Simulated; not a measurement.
Molecular dynamics, with input and output: SiNH$_{6}$F (part 1 of 5)

SiNH$_{6}$F, computed with RKS PBE0-D4/def2-SVP.

It belongs to a series of runs on one base structure; here: dynamics from the highest image of the converged band. Figures and captions count atoms from 1; the log counts them from 0 in places.

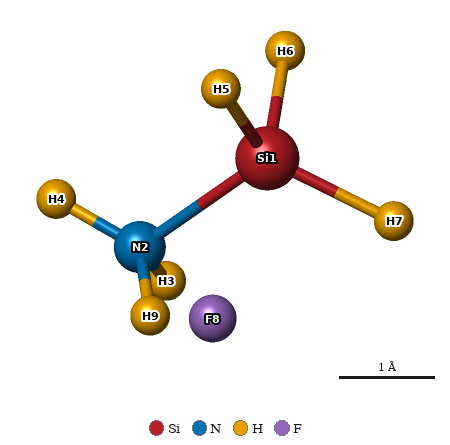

**Figure 1.** The input geometry (ball-and-stick view, seen at a tilt; atoms are numbered from 1 in the order of the input). Bond lengths as drawn: H–N 1.02 to 1.20 Å, H–Si 1.49 to 1.52 Å and N–Si 1.88 Å.

### The input
```yaml
crystal:
  periodic: [false, false, false]
  atoms:
    - { symbol: Si, position_ang: [0.073208, -0.097061, 0.108599] }
    - { symbol: "N", position_ang: [0.12181, -0.174736, 1.987759] }
    - { symbol: H, position_ang: [-0.789023, -0.24118, 2.439724] }
    - { symbol: H, position_ang: [0.657018, 0.573032, 2.427146] }
    - { symbol: H, position_ang: [1.37293, 0.261093, -0.51785] }
    - { symbol: H, position_ang: [-0.700607, 1.20406, -0.022322] }
    - { symbol: H, position_ang: [-0.865625, -1.070136, -0.509188] }
    - { symbol: F, position_ang: [1.081568, -1.788564, 0.742283] }
    - { symbol: H, position_ang: [0.709723, -1.186707, 1.743151] }
basis:
  gaussian: { orbitals: def2-SVP }
hamiltonian:
  xc: pbe0
  dispersion: d4
md:
  timestep: 0.5
  n_steps: 200
  ensemble: nve
  temperature: 300.0
  initial_velocities: maxwell_boltzmann
  seed: 7434
```

Machine: 1 thread of Arm Neoverse V2, 24 GiB of memory available, shared host.

Run as:
```bash
dft run input.yaml --threads 1 --pin off --max-ram 2048MiB --backend cpu --events-out ev --progress --plain --runs-dir out
```

### Log
```
Engine: dft, aarch64-unknown-linux-gnu
Functional definition: PBE0
  parameter a = 0.25
  parameter kappa = 0.804
  parameter beta = 0.06672455060314922
  exchange = (1 - a)*pbe_x(kappa = kappa, mu = beta*pi^2/3) + a*exact_x
  correlation = pbe_c(beta = beta)
801 factors; integrals over basis functions are off by at most 4.1e-4 eV
mean field evaluation 1: about -12164.8448 eV, gradient 4.7e1 eV
mean field evaluation 2: about -12162.5640 eV, gradient 5.8e1 eV
mean field evaluation 4: about -12168.7226 eV, gradient 1.4e0 eV
mean field evaluation 8: about -12168.7329 eV, gradient 1.1e-2 eV
mean field -12168.73291788 eV, -447.1926864688 hartree, gradient 3.7e-5 eV, S^2 0.000000; 0 other end points of the search recorded, 0 dependent functions left out
the calculation of the forces begins
reference -12168.73294075 eV, -447.1926873091 hartree; 18, 18 occupied and 58, 58 virtual orbitals, 801 factors
md step     0: t =     0.00 fs  T =   300.0 K  F+E_penalty+E_count = -12168.83656123 eV  E_kin = 0.271446 eV  conserved = -12168.56511523 eV  (22 SCF iters)
these checks for a lower state are left out or cut short: starts, cluster_reference, orbital_swaps, neighbouring_geometries, increment
801 factors; integrals over basis functions are off by at most 4.2e-4 eV
mean field evaluation 16: about -12168.7263 eV, gradient 7.9e-2 eV
mean field -12168.72633536 eV, -447.1924445655 hartree, gradient 6.0e-6 eV, S^2 0.000000; 0 other end points of the search recorded, 0 dependent functions left out
the calculation of the forces begins
reference -12168.72635834 eV, -447.1924454099 hartree; 18, 18 occupied and 58, 58 virtual orbitals, 801 factors
md step     1: t =     0.50 fs  T =   292.9 K  F+E_penalty+E_count = -12168.82998673 eV  E_kin = 0.265016 eV  conserved = -12168.56497102 eV  (27 SCF iters)
[... from here on the SCF iterations and repeated set-up lines of each step are left out, up to the last step ...]
md step     2: t =     1.00 fs  T =   274.2 K  F+E_penalty+E_count = -12168.81274498 eV  E_kin = 0.248071 eV  conserved = -12168.56467431 eV  (27 SCF iters)
md step     3: t =     1.50 fs  T =   248.7 K  F+E_penalty+E_count = -12168.78938948 eV  E_kin = 0.225049 eV  conserved = -12168.56434006 eV  (27 SCF iters)
md step     4: t =     2.00 fs  T =   222.2 K  F+E_penalty+E_count = -12168.76515521 eV  E_kin = 0.201089 eV  conserved = -12168.56406589 eV  (27 SCF iters)
md step     5: t =     2.50 fs  T =   199.4 K  F+E_penalty+E_count = -12168.74437722 eV  E_kin = 0.180461 eV  conserved = -12168.56391631 eV  (27 SCF iters)
md step     6: t =     3.00 fs  T =   182.9 K  F+E_penalty+E_count = -12168.72943757 eV  E_kin = 0.165521 eV  conserved = -12168.56391670 eV  (22 SCF iters)
md step     7: t =     3.50 fs  T =   172.7 K  F+E_penalty+E_count = -12168.72034633 eV  E_kin = 0.156293 eV  conserved = -12168.56405355 eV  (23 SCF iters)
md step     8: t =     4.00 fs  T =   166.6 K  F+E_penalty+E_count = -12168.71497262 eV  E_kin = 0.150699 eV  conserved = -12168.56427368 eV  (28 SCF iters)
md step     9: t =     4.50 fs  T =   160.7 K  F+E_penalty+E_count = -12168.70992392 eV  E_kin = 0.145437 eV  conserved = -12168.56448707 eV  (28 SCF iters)
md step    10: t =     5.00 fs  T =   151.8 K  F+E_penalty+E_count = -12168.70198424 eV  E_kin = 0.137397 eV  conserved = -12168.56458752 eV  (28 SCF iters)
md step    11: t =     5.50 fs  T =   138.4 K  F+E_penalty+E_count = -12168.68975790 eV  E_kin = 0.125260 eV  conserved = -12168.56449809 eV  (28 SCF iters)
md step    12: t =     6.00 fs  T =   122.2 K  F+E_penalty+E_count = -12168.67479228 eV  E_kin = 0.110560 eV  conserved = -12168.56423205 eV  (28 SCF iters)
md step    13: t =     6.50 fs  T =   107.6 K  F+E_penalty+E_count = -12168.66127885 eV  E_kin = 0.097356 eV  conserved = -12168.56392302 eV  (22 SCF iters)
md step    14: t =     7.00 fs  T =    99.7 K  F+E_penalty+E_count = -12168.65396850 eV  E_kin = 0.090203 eV  conserved = -12168.56376509 eV  (22 SCF iters)
md step    15: t =     7.50 fs  T =   101.0 K  F+E_penalty+E_count = -12168.65524975 eV  E_kin = 0.091370 eV  conserved = -12168.56387987 eV  (22 SCF iters)
md step    16: t =     8.00 fs  T =   109.6 K  F+E_penalty+E_count = -12168.66336776 eV  E_kin = 0.099153 eV  conserved = -12168.56421437 eV  (28 SCF iters)
md step    17: t =     8.50 fs  T =   120.1 K  F+E_penalty+E_count = -12168.67320858 eV  E_kin = 0.108627 eV  conserved = -12168.56458121 eV  (23 SCF iters)
md step    18: t =     9.00 fs  T =   126.3 K  F+E_penalty+E_count = -12168.67909690 eV  E_kin = 0.114304 eV  conserved = -12168.56479337 eV  (28 SCF iters)
md step    19: t =     9.50 fs  T =   124.8 K  F+E_penalty+E_count = -12168.67765046 eV  E_kin = 0.112879 eV  conserved = -12168.56477109 eV  (28 SCF iters)
md step    20: t =    10.00 fs  T =   115.5 K  F+E_penalty+E_count = -12168.66907988 eV  E_kin = 0.104527 eV  conserved = -12168.56455277 eV  (28 SCF iters)
md step    21: t =    10.50 fs  T =   102.2 K  F+E_penalty+E_count = -12168.65667486 eV  E_kin = 0.092430 eV  conserved = -12168.56424525 eV  (28 SCF iters)
md step    22: t =    11.00 fs  T =    89.8 K  F+E_penalty+E_count = -12168.64518807 eV  E_kin = 0.081223 eV  conserved = -12168.56396488 eV  (28 SCF iters)
md step    23: t =    11.50 fs  T =    83.1 K  F+E_penalty+E_count = -12168.63900606 eV  E_kin = 0.075205 eV  conserved = -12168.56380116 eV  (22 SCF iters)
md step    24: t =    12.00 fs  T =    85.0 K  F+E_penalty+E_count = -12168.64070532 eV  E_kin = 0.076903 eV  conserved = -12168.56380209 eV  (22 SCF iters)
md step    25: t =    12.50 fs  T =    95.4 K  F+E_penalty+E_count = -12168.65026716 eV  E_kin = 0.086297 eV  conserved = -12168.56397009 eV  (21 SCF iters)
md step    26: t =    13.00 fs  T =   111.4 K  F+E_penalty+E_count = -12168.66503899 eV  E_kin = 0.100777 eV  conserved = -12168.56426158 eV  (27 SCF iters)
md step    27: t =    13.50 fs  T =   128.1 K  F+E_penalty+E_count = -12168.68045197 eV  E_kin = 0.115863 eV  conserved = -12168.56458915 eV  (28 SCF iters)
md step    28: t =    14.00 fs  T =   139.9 K  F+E_penalty+E_count = -12168.69143800 eV  E_kin = 0.126604 eV  conserved = -12168.56483390 eV  (28 SCF iters)
md step    29: t =    14.50 fs  T =   143.0 K  F+E_penalty+E_count = -12168.69430861 eV  E_kin = 0.129428 eV  conserved = -12168.56488032 eV  (28 SCF iters)
md step    30: t =    15.00 fs  T =   136.9 K  F+E_penalty+E_count = -12168.68851121 eV  E_kin = 0.123833 eV  conserved = -12168.56467777 eV  (28 SCF iters)
md step    31: t =    15.50 fs  T =   124.9 K  F+E_penalty+E_count = -12168.67732135 eV  E_kin = 0.113022 eV  conserved = -12168.56429900 eV  (28 SCF iters)
md step    32: t =    16.00 fs  T =   113.5 K  F+E_penalty+E_count = -12168.66664339 eV  E_kin = 0.102709 eV  conserved = -12168.56393460 eV  (22 SCF iters)
md step    33: t =    16.50 fs  T =   108.6 K  F+E_penalty+E_count = -12168.66209222 eV  E_kin = 0.098308 eV  conserved = -12168.56378442 eV  (22 SCF iters)
md step    34: t =    17.00 fs  T =   112.8 K  F+E_penalty+E_count = -12168.66598680 eV  E_kin = 0.102070 eV  conserved = -12168.56391723 eV  (22 SCF iters)
md step    35: t =    17.50 fs  T =   123.9 K  F+E_penalty+E_count = -12168.67631677 eV  E_kin = 0.112093 eV  conserved = -12168.56422380 eV  (23 SCF iters)
md step    36: t =    18.00 fs  T =   136.9 K  F+E_penalty+E_count = -12168.68834665 eV  E_kin = 0.123834 eV  conserved = -12168.56451257 eV  (28 SCF iters)
md step    37: t =    18.50 fs  T =   146.8 K  F+E_penalty+E_count = -12168.69750740 eV  E_kin = 0.132867 eV  conserved = -12168.56464083 eV  (28 SCF iters)
md step    38: t =    19.00 fs  T =   151.5 K  F+E_penalty+E_count = -12168.70161553 eV  E_kin = 0.137035 eV  conserved = -12168.56458019 eV  (28 SCF iters)
md step    39: t =    19.50 fs  T =   151.4 K  F+E_penalty+E_count = -12168.70141496 eV  E_kin = 0.137023 eV  conserved = -12168.56439162 eV  (28 SCF iters)
md step    40: t =    20.00 fs  T =   149.8 K  F+E_penalty+E_count = -12168.69971020 eV  E_kin = 0.135539 eV  conserved = -12168.56417109 eV  (28 SCF iters)
md step    41: t =    20.50 fs  T =   150.2 K  F+E_penalty+E_count = -12168.69989012 eV  E_kin = 0.135884 eV  conserved = -12168.56400620 eV  (28 SCF iters)
md step    42: t =    21.00 fs  T =   155.4 K  F+E_penalty+E_count = -12168.70452820 eV  E_kin = 0.140573 eV  conserved = -12168.56395534 eV  (23 SCF iters)
md step    43: t =    21.50 fs  T =   166.2 K  F+E_penalty+E_count = -12168.71442352 eV  E_kin = 0.150382 eV  conserved = -12168.56404146 eV  (27 SCF iters)
md step    44: t =    22.00 fs  T =   181.2 K  F+E_penalty+E_count = -12168.72821968 eV  E_kin = 0.163969 eV  conserved = -12168.56425070 eV  (28 SCF iters)
md step    45: t =    22.50 fs  T =   196.9 K  F+E_penalty+E_count = -12168.74264549 eV  E_kin = 0.178117 eV  conserved = -12168.56452826 eV  (28 SCF iters)
md step    46: t =    23.00 fs  T =   208.5 K  F+E_penalty+E_count = -12168.75340414 eV  E_kin = 0.188620 eV  conserved = -12168.56478409 eV  (28 SCF iters)
md step    47: t =    23.50 fs  T =   211.9 K  F+E_penalty+E_count = -12168.75662846 eV  E_kin = 0.191721 eV  conserved = -12168.56490713 eV  (27 SCF iters)
md step    48: t =    24.00 fs  T =   205.3 K  F+E_penalty+E_count = -12168.75059797 eV  E_kin = 0.185787 eV  conserved = -12168.56481095 eV  (27 SCF iters)
md step    49: t =    24.50 fs  T =   190.7 K  F+E_penalty+E_count = -12168.73701341 eV  E_kin = 0.172519 eV  conserved = -12168.56449484 eV  (27 SCF iters)
md step    50: t =    25.00 fs  T =   173.3 K  F+E_penalty+E_count = -12168.72091194 eV  E_kin = 0.156830 eV  conserved = -12168.56408163 eV  (27 SCF iters)
md step    51: t =    25.50 fs  T =   160.2 K  F+E_penalty+E_count = -12168.70872671 eV  E_kin = 0.144952 eV  conserved = -12168.56377448 eV  (27 SCF iters)
md step    52: t =    26.00 fs  T =   156.4 K  F+E_penalty+E_count = -12168.70520874 eV  E_kin = 0.141478 eV  conserved = -12168.56373084 eV  (24 SCF iters)
md step    53: t =    26.50 fs  T =   162.6 K  F+E_penalty+E_count = -12168.71106995 eV  E_kin = 0.147117 eV  conserved = -12168.56395319 eV  (28 SCF iters)
md step    54: t =    27.00 fs  T =   175.3 K  F+E_penalty+E_count = -12168.72293205 eV  E_kin = 0.158634 eV  conserved = -12168.56429799 eV  (28 SCF iters)
md step    55: t =    27.50 fs  T =   188.9 K  F+E_penalty+E_count = -12168.73546519 eV  E_kin = 0.170879 eV  conserved = -12168.56458650 eV  (28 SCF iters)
md step    56: t =    28.00 fs  T =   198.3 K  F+E_penalty+E_count = -12168.74411897 eV  E_kin = 0.179410 eV  conserved = -12168.56470889 eV  (28 SCF iters)
md step    57: t =    28.50 fs  T =   201.4 K  F+E_penalty+E_count = -12168.74687851 eV  E_kin = 0.182225 eV  conserved = -12168.56465334 eV  (28 SCF iters)
md step    58: t =    29.00 fs  T =   199.0 K  F+E_penalty+E_count = -12168.74453314 eV  E_kin = 0.180057 eV  conserved = -12168.56447611 eV  (28 SCF iters)
md step    59: t =    29.50 fs  T =   194.1 K  F+E_penalty+E_count = -12168.73984450 eV  E_kin = 0.175585 eV  conserved = -12168.56425933 eV  (28 SCF iters)
md step    60: t =    30.00 fs  T =   190.3 K  F+E_penalty+E_count = -12168.73625254 eV  E_kin = 0.172171 eV  conserved = -12168.56408155 eV  (28 SCF iters)
md step    61: t =    30.50 fs  T =   190.8 K  F+E_penalty+E_count = -12168.73660192 eV  E_kin = 0.172599 eV  conserved = -12168.56400273 eV  (28 SCF iters)
md step    62: t =    31.00 fs  T =   196.8 K  F+E_penalty+E_count = -12168.74215913 eV  E_kin = 0.178102 eV  conserved = -12168.56405714 eV  (28 SCF iters)
md step    63: t =    31.50 fs  T =   207.6 K  F+E_penalty+E_count = -12168.75207700 eV  E_kin = 0.187836 eV  conserved = -12168.56424144 eV  (28 SCF iters)
md step    64: t =    32.00 fs  T =   219.9 K  F+E_penalty+E_count = -12168.76347058 eV  E_kin = 0.198963 eV  conserved = -12168.56450764 eV  (28 SCF iters)
md step    65: t =    32.50 fs  T =   229.3 K  F+E_penalty+E_count = -12168.77223059 eV  E_kin = 0.207470 eV  conserved = -12168.56476052 eV  (28 SCF iters)
md step    66: t =    33.00 fs  T =   231.7 K  F+E_penalty+E_count = -12168.77454565 eV  E_kin = 0.209663 eV  conserved = -12168.56488292 eV  (28 SCF iters)
md step    67: t =    33.50 fs  T =   225.4 K  F+E_penalty+E_count = -12168.76869673 eV  E_kin = 0.203902 eV  conserved = -12168.56479434 eV  (28 SCF iters)
md step    68: t =    34.00 fs  T =   211.9 K  F+E_penalty+E_count = -12168.75622313 eV  E_kin = 0.191706 eV  conserved = -12168.56451710 eV  (28 SCF iters)
md step    69: t =    34.50 fs  T =   196.0 K  F+E_penalty+E_count = -12168.74149980 eV  E_kin = 0.177307 eV  conserved = -12168.56419322 eV  (28 SCF iters)
md step    70: t =    35.00 fs  T =   183.0 K  F+E_penalty+E_count = -12168.72955459 eV  E_kin = 0.165551 eV  conserved = -12168.56400405 eV  (26 SCF iters)
md step    71: t =    35.50 fs  T =   176.0 K  F+E_penalty+E_count = -12168.72332849 eV  E_kin = 0.159283 eV  conserved = -12168.56404516 eV  (28 SCF iters)
md step    72: t =    36.00 fs  T =   174.6 K  F+E_penalty+E_count = -12168.72224105 eV  E_kin = 0.157981 eV  conserved = -12168.56426017 eV  (29 SCF iters)
md step    73: t =    36.50 fs  T =   175.2 K  F+E_penalty+E_count = -12168.72300343 eV  E_kin = 0.158507 eV  conserved = -12168.56449685 eV  (28 SCF iters)
md step    74: t =    37.00 fs  T =   173.8 K  F+E_penalty+E_count = -12168.72188772 eV  E_kin = 0.157266 eV  conserved = -12168.56462201 eV  (28 SCF iters)
md step    75: t =    37.50 fs  T =   168.2 K  F+E_penalty+E_count = -12168.71681667 eV  E_kin = 0.152233 eV  conserved = -12168.56458377 eV  (28 SCF iters)
md step    76: t =    38.00 fs  T =   158.9 K  F+E_penalty+E_count = -12168.70823066 eV  E_kin = 0.143817 eV  conserved = -12168.56441373 eV  (28 SCF iters)
md step    77: t =    38.50 fs  T =   148.6 K  F+E_penalty+E_count = -12168.69867293 eV  E_kin = 0.134485 eV  conserved = -12168.56418758 eV  (28 SCF iters)
md step    78: t =    39.00 fs  T =   141.1 K  F+E_penalty+E_count = -12168.69164557 eV  E_kin = 0.127659 eV  conserved = -12168.56398614 eV  (28 SCF iters)
md step    79: t =    39.50 fs  T =   139.8 K  F+E_penalty+E_count = -12168.69033766 eV  E_kin = 0.126467 eV  conserved = -12168.56387072 eV  (27 SCF iters)
md step    80: t =    40.00 fs  T =   146.7 K  F+E_penalty+E_count = -12168.69663577 eV  E_kin = 0.132764 eV  conserved = -12168.56387170 eV  (29 SCF iters)
md step    81: t =    40.50 fs  T =   162.1 K  F+E_penalty+E_count = -12168.71062112 eV  E_kin = 0.146636 eV  conserved = -12168.56398553 eV  (28 SCF iters)
md step    82: t =    41.00 fs  T =   183.9 K  F+E_penalty+E_count = -12168.73061036 eV  E_kin = 0.166432 eV  conserved = -12168.56417818 eV  (29 SCF iters)
md step    83: t =    41.50 fs  T =   209.2 K  F+E_penalty+E_count = -12168.75369715 eV  E_kin = 0.189306 eV  conserved = -12168.56439117 eV  (28 SCF iters)
md step    84: t =    42.00 fs  T =   234.4 K  F+E_penalty+E_count = -12168.77668403 eV  E_kin = 0.212131 eV  conserved = -12168.56455312 eV  (28 SCF iters)
md step    85: t =    42.50 fs  T =   257.1 K  F+E_penalty+E_count = -12168.79720899 eV  E_kin = 0.232610 eV  conserved = -12168.56459876 eV  (28 SCF iters)
md step    86: t =    43.00 fs  T =   276.6 K  F+E_penalty+E_count = -12168.81473138 eV  E_kin = 0.250228 eV  conserved = -12168.56450330 eV  (29 SCF iters)
md step    87: t =    43.50 fs  T =   294.6 K  F+E_penalty+E_count = -12168.83084730 eV  E_kin = 0.266529 eV  conserved = -12168.56431815 eV  (28 SCF iters)
md step    88: t =    44.00 fs  T =   314.2 K  F+E_penalty+E_count = -12168.84843926 eV  E_kin = 0.284273 eV  conserved = -12168.56416659 eV  (29 SCF iters)
md step    89: t =    44.50 fs  T =   337.8 K  F+E_penalty+E_count = -12168.86978737 eV  E_kin = 0.305616 eV  conserved = -12168.56417166 eV  (25 SCF iters)
md step    90: t =    45.00 fs  T =   365.1 K  F+E_penalty+E_count = -12168.89474792 eV  E_kin = 0.330390 eV  conserved = -12168.56435787 eV  (28 SCF iters)
md step    91: t =    45.50 fs  T =   393.2 K  F+E_penalty+E_count = -12168.92040486 eV  E_kin = 0.355778 eV  conserved = -12168.56462678 eV  (28 SCF iters)
md step    92: t =    46.00 fs  T =   417.5 K  F+E_penalty+E_count = -12168.94255411 eV  E_kin = 0.377726 eV  conserved = -12168.56482766 eV  (27 SCF iters, 3 dispersion substeps)
md step    93: t =    46.50 fs  T =   434.5 K  F+E_penalty+E_count = -12168.95798131 eV  E_kin = 0.393124 eV  conserved = -12168.56485745 eV  (28 SCF iters, 3 dispersion substeps)
md step    94: t =    47.00 fs  T =   443.6 K  F+E_penalty+E_count = -12168.96608715 eV  E_kin = 0.401384 eV  conserved = -12168.56470339 eV  (27 SCF iters, 3 dispersion substeps)
md step    95: t =    47.50 fs  T =   447.3 K  F+E_penalty+E_count = -12168.96915417 eV  E_kin = 0.404727 eV  conserved = -12168.56442698 eV  (27 SCF iters, 3 dispersion substeps)
md step    96: t =    48.00 fs  T =   450.2 K  F+E_penalty+E_count = -12168.97143336 eV  E_kin = 0.407307 eV  conserved = -12168.56412606 eV  (27 SCF iters, 3 dispersion substeps)
md step    97: t =    48.50 fs  T =   457.3 K  F+E_penalty+E_count = -12168.97763736 eV  E_kin = 0.413743 eV  conserved = -12168.56389397 eV  (29 SCF iters, 3 dispersion substeps)
md step    98: t =    49.00 fs  T =   472.6 K  F+E_penalty+E_count = -12168.99143779 eV  E_kin = 0.427638 eV  conserved = -12168.56380008 eV  (28 SCF iters, 3 dispersion substeps)
md step    99: t =    49.50 fs  T =   497.9 K  F+E_penalty+E_count = -12169.01435184 eV  E_kin = 0.450477 eV  conserved = -12168.56387498 eV  (29 SCF iters, 3 dispersion substeps)
md step   100: t =    50.00 fs  T =   531.8 K  F+E_penalty+E_count = -12169.04524846 eV  E_kin = 0.481143 eV  conserved = -12168.56410543 eV  (28 SCF iters, 3 dispersion substeps)
md step   101: t =    50.50 fs  T =   570.4 K  F+E_penalty+E_count = -12169.08056581 eV  E_kin = 0.516132 eV  conserved = -12168.56443423 eV  (28 SCF iters, 3 dispersion substeps)
md step   102: t =    51.00 fs  T =   608.4 K  F+E_penalty+E_count = -12169.11523650 eV  E_kin = 0.550469 eV  conserved = -12168.56476758 eV  (27 SCF iters, 3 dispersion substeps)
md step   103: t =    51.50 fs  T =   640.1 K  F+E_penalty+E_count = -12169.14419107 eV  E_kin = 0.579198 eV  conserved = -12168.56499352 eV  (27 SCF iters, 3 dispersion substeps)
md step   104: t =    52.00 fs  T =   662.1 K  F+E_penalty+E_count = -12169.16411030 eV  E_kin = 0.599091 eV  conserved = -12168.56501964 eV  (27 SCF iters, 3 dispersion substeps)
md step   105: t =    52.50 fs  T =   674.2 K  F+E_penalty+E_count = -12169.17481329 eV  E_kin = 0.609987 eV  conserved = -12168.56482601 eV  (27 SCF iters, 3 dispersion substeps)
md step   106: t =    53.00 fs  T =   679.7 K  F+E_penalty+E_count = -12169.17948028 eV  E_kin = 0.614974 eV  conserved = -12168.56450590 eV  (27 SCF iters, 3 dispersion substeps)
md step   107: t =    53.50 fs  T =   684.0 K  F+E_penalty+E_count = -12169.18317105 eV  E_kin = 0.618934 eV  conserved = -12168.56423755 eV  (28 SCF iters, 3 dispersion substeps)
md step   108: t =    54.00 fs  T =   691.8 K  F+E_penalty+E_count = -12169.19009352 eV  E_kin = 0.625911 eV  conserved = -12168.56418235 eV  (24 SCF iters, 3 dispersion substeps)
md step   109: t =    54.50 fs  T =   703.8 K  F+E_penalty+E_count = -12169.20118736 eV  E_kin = 0.636818 eV  conserved = -12168.56436910 eV  (27 SCF iters, 3 dispersion substeps)
md step   110: t =    55.00 fs  T =   717.3 K  F+E_penalty+E_count = -12169.21367831 eV  E_kin = 0.649000 eV  conserved = -12168.56467826 eV  (27 SCF iters, 3 dispersion substeps)
md step   111: t =    55.50 fs  T =   727.1 K  F+E_penalty+E_count = -12169.22285359 eV  E_kin = 0.657921 eV  conserved = -12168.56493308 eV  (27 SCF iters, 3 dispersion substeps)
md step   112: t =    56.00 fs  T =   729.1 K  F+E_penalty+E_count = -12169.22474842 eV  E_kin = 0.659739 eV  conserved = -12168.56500907 eV  (28 SCF iters, 3 dispersion substeps)
```

Timing: the PBE0-D4/def2-SVP dynamics run behind this (9 atoms in its input) took 6.8 min of wall time on one thread of Arm Neoverse V2. The machine was shared with other jobs. The program was a development build.
